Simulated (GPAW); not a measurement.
# Eigenchannels: one Au atom in a K chain

The transmission of one Au atom in a K chain is taken apart here into eigenchannels, independent ways through the junction (RPBE in GPAW, DZP basis). They are numbered by size at each energy, so that one number can stand for different waves at different energies. The atoms stand where they were built, without relaxation. Spin–orbit coupling is left out. Both spins are treated alike.

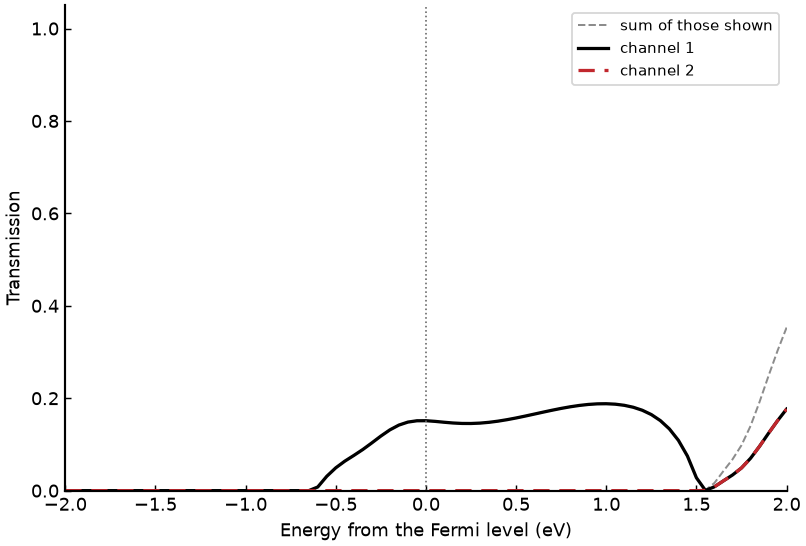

At the Fermi level channel 1, channel 2 and channel 3 pass 0.15, 0.00 and 0.00 of an electron wave for each spin; at low temperature practically all the current takes one of them. The leads are straight, evenly spaced chains, which a free chain of such atoms needn't be.

Values given without a source come from calculations.

Measured cost: 74 s on 2 threads of Arm Neoverse V2, shared host (GPAW, transmission, RPBE, LCAO, K10Au, 11 atoms, k-mesh 1×1×2, basis dzp, transverse mesh 1×1).
